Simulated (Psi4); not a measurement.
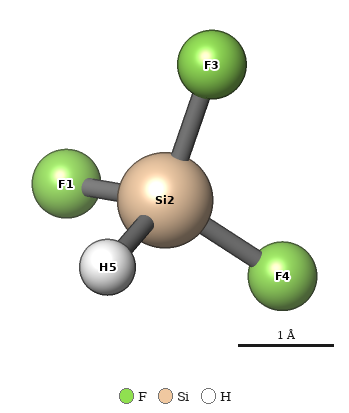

*The input geometry (ball-and-stick view, seen at a tilt; atoms are numbered from 1 in the order of the input).*

# Single-point calculation, with input and output: SiHF$_{3}$

SiHF$_{3}$, SMILES F[SiH](F)F, computed with B3LYP/pcseg-3, RKS (Psi4 1.11).

The geometry comes from this level: PBE0-D4/def2-TZVP.

**The program's output**
```
=> Loading Basis Set <=

    Name: PCSEG-3
    Role: ORBITAL
    Keyword: BASIS

         ---------------------------------------------------------
                                   SCF
                              RKS Reference
                        1 Threads,   1525 MiB Core
         ---------------------------------------------------------

  ==> Geometry <==

    Molecular point group: c1
    Full point group: C1

    Geometry (in Bohr), charge = 0, multiplicity = 1:

       Center              X                  Y                   Z               Mass
    ------------   -----------------  -----------------  -----------------  -----------------
         F           -0.260051609579    -0.130997428409     2.792762638130    18.998403162730
         SI           0.661756790421     0.027550591591    -0.028787441870    27.976926534650
         F           -0.543510529579     2.445833121591    -1.267313941870    18.998403162730
         F           -0.352270249579    -2.362952948409    -1.475183811870    18.998403162730
         H            3.418300290421     0.142256971591    -0.148407101870     1.007825032230

  Running in c1 symmetry.

  Rotational constants: A =      0.23792  B =      0.23791  C =      0.13655 [cm^-1]
  Rotational constants: A =   7132.64485  B =   7132.23786  C =   4093.74178 [MHz]
  Nuclear repulsion =  188.407850502799874

  Charge       = 0
  Multiplicity = 1
  Electrons    = 42
  Nalpha       = 21
  Nbeta        = 21

  ==> Algorithm <==

  SCF Algorithm Type is DF.
  DIIS enabled.
  MOM disabled.
  Fractional occupation disabled.
  Guess Type is SAD.
  Energy threshold   = 1.00e-06
  Density threshold  = 1.00e-06
  Integral threshold = 1.00e-12

  ==> Primary Basis <==

  Basis Set: PCSEG-3
    Blend: PCSEG-3
    Number of shells: 77
    Number of basis functions: 277
    Number of Cartesian functions: 346
    Spherical Harmonics?: true
    Max angular momentum: 4

  ==> DFT Potential <==

   => LibXC <=

    Version 7.1.2

   => Composite Functional: B3LYP <=

    B3LYP Hyb-GGA Exchange-Correlation Functional

    Deriv               =              1
    GGA                 =           TRUE
    Meta                =          FALSE

    Exchange Hybrid     =           TRUE
    MP2 Hybrid          =          FALSE

   => Exchange Functionals <=

    0.0800   Slater exchange
    0.7200         Becke 88

   => Exact (HF) Exchange <=

    0.2000               HF

   => Correlation Functionals <=

    0.1900   Vosko, Wilk & Nusair (VWN5_RPA)
    0.8100   Lee, Yang & Parr

   => LibXC Density Thresholds  <==

    XC_HYB_GGA_XC_B3LYP:  1.00E-15

   => Molecular Quadrature <=

    Radial Scheme          =       TREUTLER
    Pruning Scheme         =           NONE
    Nuclear Scheme         =       TREUTLER

    Blocking Scheme        =         OCTREE
    BS radius alpha        =              1
    Pruning alpha          =              1
    Radial Points          =             99
    Spherical Points       =            590
    Total Points           =         282909
    Total Blocks           =           2119
    Max Points             =            256
    Max Functions          =            262
    Weights Tolerance      =       1.00E-15

   => Loading Basis Set <=

    Name: (PCSEG-3 AUX)
    Role: JKFIT
    Keyword: DF_BASIS_SCF

  ==> Integral Setup <==

  DFHelper Memory: AOs need 0.225 GiB; user supplied 0.225 GiB.
  SCF_SUBTYPE=INCORE selected. In-core MEM_DF algorithm will be used.
  Using in-core AOs.

  ==> MemDFJK: Density-Fitted J/K Matrices <==

    J tasked:                   Yes
    K tasked:                   Yes
    wK tasked:                   No
    Memory [MiB]:               230
    Algorithm:                 Core
    Schwarz Cutoff:           1E-12
    Mask sparsity (%):       3.6648
    Fitting Condition:        1E-10

   => Auxiliary Basis Set <=

  Basis Set: (PCSEG-3 AUX)
    Blend: DEF2-UNIVERSAL-JKFIT
    Number of shells: 119
    Number of basis functions: 377
    Number of Cartesian functions: 454
    Spherical Harmonics?: true
    Max angular momentum: 4

  Cached 50.0% of DFT collocation blocks in 0.773 [GiB].

  Minimum eigenvalue in the overlap matrix is 1.2456972038E-04.
  Reciprocal condition number of the overlap matrix is 1.7067643874E-05.
    Using symmetric orthogonalization.

  ==> Pre-Iterations <==

  SCF Guess: Superposition of Atomic Densities via on-the-fly atomic UHF (no occupation information).

   -------------------------
    Irrep   Nso     Nmo
   -------------------------
     A        277     277
   -------------------------
    Total     277     277
   -------------------------

  ==> Iterations <==

                           Total Energy        Delta E     RMS |[F,P]|

   @DF-RKS iter SAD:  -589.47631245552168   -5.89476e+02   0.00000e+00
   @DF-RKS iter   1:  -589.89837915343651   -4.22067e-01   2.51018e-03 DIIS/ADIIS
   @DF-RKS iter   2:  -589.72644390288508    1.71935e-01   3.80886e-03 DIIS/ADIIS
   @DF-RKS iter   3:  -590.03045183867005   -3.04008e-01   2.37792e-04 DIIS/ADIIS
   @DF-RKS iter   4:  -590.03188387626858   -1.43204e-03   2.83143e-05 DIIS
   @DF-RKS iter   5:  -590.03190583852006   -2.19623e-05   6.55344e-06 DIIS
   @DF-RKS iter   6:  -590.03190713596530   -1.29745e-06   7.00733e-07 DIIS
   @DF-RKS iter   7:  -590.03190714642960   -1.04643e-08   1.75266e-07 DIIS
  Energy and wave function converged.

  ==> Post-Iterations <==

   Electrons on quadrature grid:
      Ntotal   =   42.0000013307 ; deviation = 1.331e-06

    Orbital Energies [Eh]
    ---------------------

    Doubly Occupied:

       1A    -66.195099     2A    -24.706904     3A    -24.706899
       4A    -24.706855     5A     -5.367335     6A     -3.726467
       7A     -3.726467     8A     -3.723814     9A     -1.246211
      10A     -1.219289    11A     -1.219253    12A     -0.608400
      13A     -0.534803    14A     -0.534787    15A     -0.519117
      16A     -0.484686    17A     -0.484675    18A     -0.460862
      19A     -0.460839    20A     -0.444232    21A     -0.406155

    Virtual:

      22A      0.008390    23A      0.008394    24A      0.012774
      25A      0.028017    26A      0.088923    27A      0.114910
      28A      0.114916    29A      0.169495    30A      0.196196
      31A      0.196197    32A      0.202016    33A      0.202019
      34A      0.217363    35A      0.261421    36A      0.294475
      37A      0.303055    38A      0.303057    39A      0.331549
      40A      0.358741    41A      0.358744    42A      0.393186
      43A      0.417661    44A      0.417668    45A      0.488023
      46A      0.506317    47A      0.519499    48A      0.519511
      49A      0.549056    50A      0.549081    51A      0.783338
      52A      0.859899    53A      0.874674    54A      0.874683
      55A      0.922153    56A      0.922188    57A      0.925076
      58A      0.947095    59A      0.962542    60A      0.962551
      61A      1.024560    62A      1.024563    63A      1.044011
      64A      1.045608    65A      1.045615    66A      1.099844
      67A      1.099851    68A      1.110938    69A      1.141265
      70A      1.141268    71A      1.156844    72A      1.190755
      73A      1.224151    74A      1.224163    75A      1.248540
      76A      1.248549    77A      1.296375    78A      1.305644
      79A      1.309954    80A      1.309971    81A      1.373694
      82A      1.611105    83A      1.611129    84A      1.672840
      85A      1.744064    86A      1.744083    87A      1.747427
      88A      1.747453    89A      1.754206    90A      1.816085
      91A      1.873738    92A      1.973108    93A      1.973149
      94A      2.054723    95A      2.161664    96A      2.161674
      97A      2.284697    98A      2.319877    99A      2.319906
     100A      2.531690   101A      2.531695   102A      2.595716
     103A      2.619396   104A      2.731591   105A      2.731602
     106A      2.794558   107A      2.794607   108A      2.854868
     109A      2.947380   110A      2.947388   111A      2.951344
     112A      3.000046   113A      3.000058   114A      3.015912
     115A      3.070683   116A      3.185427   117A      3.185469
     118A      3.252506   119A      3.252537   120A      3.473954
     121A      3.556686   122A      3.562276   123A      3.562307
     124A      3.581263   125A      3.603422   126A      3.603445
     127A      3.685533   128A      3.701734   129A      3.719376
     130A      3.719381   131A      3.753175   132A      3.753201
     133A      3.849036   134A      3.960390   135A      3.960405
     136A      4.039085   137A      4.063046   138A      4.065758
     139A      4.065817   140A      4.133761   141A      4.133788
     142A      4.165451   143A      4.196462   144A      4.233446
     145A      4.233459   146A      4.252803   147A      4.254538
     148A      4.254573   149A      4.276229   150A      4.304077
     151A      4.304125   152A      4.497067   153A      4.497130
     154A      4.541369   155A      4.541391   156A      4.565950
     157A      4.570770   158A      4.628962   159A      4.628973
     160A      4.994924   161A      5.000414   162A      5.000432
     163A      5.112530   164A      5.140903   165A      5.140953
     166A      5.238357   167A      5.276322   168A      5.276411
     169A      5.373044   170A      5.373086   171A      5.448891
     172A      5.570724   173A      6.037971   174A      6.159545
     175A      6.159695   176A      7.585867   177A      7.585876
     178A      7.861898   179A      7.861909   180A      8.031869
     181A      8.154174   182A      8.167225   183A      8.167230
     184A      8.178817   185A      8.178825   186A      8.185894
     187A      8.187448   188A      8.187471   189A      8.188568
     190A      8.188595   191A      8.189473   192A      8.237810
     193A      8.276004   194A      8.289666   195A      8.297736
     196A      8.297758   197A      8.333693   198A      8.333707
     199A      8.387398   200A      8.387413   201A      8.389557
     202A      8.399837   203A      8.408718   204A      8.408722
     205A      8.423707   206A      8.423721   207A      8.445914
     208A      8.473192   209A      8.502197   210A      8.502218
     211A      8.574574   212A      8.582604   213A      8.582625
     214A      8.807430   215A      8.807487   216A      8.811905
     217A      8.980878   218A      8.980935   219A      8.988043
     220A      9.149938   221A      9.203088   222A      9.240559
     223A      9.240588   224A      9.250651   225A      9.499897
     226A      9.499911   227A     10.114147   228A     10.114184
     229A     10.154435   230A     11.365640   231A     11.383860
     232A     11.383880   233A     11.391191   234A     11.391217
     235A     11.421250   236A     11.520725   237A     11.629699
     238A     11.629742   239A     11.719524   240A     11.773280
     241A     11.773330   242A     11.912443   243A     12.150329
     244A     12.150376   245A     12.153798   246A     12.251200
     247A     12.251230   248A     12.323033   249A     12.328986
     250A     12.328993   251A     14.667546   252A     15.721875
     253A     15.721879   254A     16.340424   255A     16.340484
     256A     16.359424   257A     19.176764   258A     19.176774
     259A     19.566502   260A     26.762080   261A     26.775690
     262A     26.775707   263A     26.787862   264A     26.787913
     265A     26.825277   266A     26.936694   267A     26.936736
     268A     26.952163   269A     27.054355   270A     27.054399
     271A     27.127896   272A     27.182628   273A     27.182666
     274A     27.244145   275A     55.755788   276A     55.819829
     277A     55.819931

    Final Occupation by Irrep:
              A
    DOCC [    21 ]
    NA   [    21 ]
    NB   [    21 ]

  @DF-RKS Final Energy:  -590.03190714642960

   => Energetics <=

    Nuclear Repulsion Energy =            188.4078505027998744
    One-Electron Energy =               -1195.3730252862146699
    Two-Electron Energy =                 459.6373713825163918
    DFT Exchange-Correlation Energy =     -42.7041037455311212
    Empirical Dispersion Energy =           0.0000000000000000
    VV10 Nonlocal Energy =                  0.0000000000000000
    Total Energy =                       -590.0319071464294893

Computation Completed

Properties will be evaluated at   0.000000,   0.000000,   0.000000 [a0]

Properties computed using the SCF density matrix

 Multipole Moments:

 ------------------------------------------------------------------------------------
     Multipole            Electronic (a.u.)      Nuclear  (a.u.)        Total (a.u.)
 ------------------------------------------------------------------------------------

 L = 1.  Multiply by 2.5417464519 to convert [e a0] to [Debye]
 Dipole X            :         -1.7510135            2.2804039            0.5293904
 Dipole Y            :         -0.0728565            0.0949100            0.0220535
 Dipole Z            :          0.0758598           -0.0990473           -0.0231875
 Magnitude           :                                                    0.5303567

 ------------------------------------------------------------------------------------

	total time  =         23 seconds =       0.38 minutes
```

**Standard output**
```
E = -590.031907146
CURRENT ENERGY                                   -590.0319071464
CURRENT REFERENCE ENERGY                         -590.0319071464
DD SOLVATION ENERGY                                 0.0000000000
DFT FUNCTIONAL TOTAL ENERGY                      -590.0319071464
DFT TOTAL ENERGY                                 -590.0319071464
DFT VV10 ENERGY                                     0.0000000000
DFT XC ENERGY                                     -42.7041037455
GRID ELECTRONS ALPHA                               21.0000006653
GRID ELECTRONS BETA                                21.0000006653
GRID ELECTRONS TOTAL                               42.0000013307
NUCLEAR REPULSION ENERGY                          188.4078505028
ONE-ELECTRON ENERGY                             -1195.3730252862
PCM POLARIZATION ENERGY                             0.0000000000
PE ENERGY                                           0.0000000000
SCF ITERATION ENERGY                             -590.0319071464
SCF ITERATIONS                                      7.0000000000
SCF TOTAL ENERGY                                 -590.0319071464
TWO-ELECTRON ENERGY                               459.6373713825
XC GRID RADIAL POINTS                              99.0000000000
XC GRID SPHERICAL POINTS                          590.0000000000
XC GRID TOTAL POINTS                           282909.0000000000
```

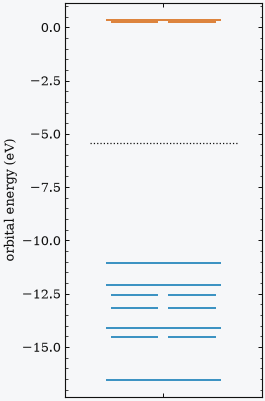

*Orbital energies near the frontier; the dotted line parts filled from empty levels, and levels within 0.02 eV of each other stand side by side.*

Highest filled −11.05 eV, lowest empty 0.23 eV, 11.28 eV apart.

This output came from the following input.

**Input (calc.py)**
```python
import psi4

psi4.set_memory('1600 MB')
psi4.set_num_threads(1)
psi4.core.set_output_file('run.log', False)

m = psi4.geometry("""
0 1
F     -0.84489655    -0.15533549     2.81814857
Si     0.07691185     0.00321253    -0.00340151
F     -1.12835547     2.42149506    -1.24192801
F     -0.93711519    -2.38729101    -1.44979788
H      2.83345535     0.11791891    -0.12302117
units au
symmetry c1
""")

psi4.set_options({
    'basis': 'pcseg-3',
    'reference': 'rks',
    'puream': True,
    'scf_type': 'df',
    'dft_radial_points': 99,
    'dft_spherical_points': 590,
})

e_tot = psi4.energy("b3lyp", molecule=m)
print('E =', round(e_tot, 9))
for k, v in sorted(psi4.core.scalar_variables().items()):
    print(f'{k:45s} {v:18.10f}')
```

Launch command:
```bash
python calc.py
```

**Results in brief**

| quantity | value |
| --- | --- |
| outcome | converged |
| total energy | −590.031907 hartree |
| basis functions | 277 |
| HOMO | −11.05 eV |
| LUMO | 0.23 eV |
| dipole moment | 1.35 D |
| hardware | 1 thread of Intel Xeon (Granite Rapids), 12 GiB of memory available, shared host |
| wall time | 25 s |
| peak memory | 1.3 GiB |
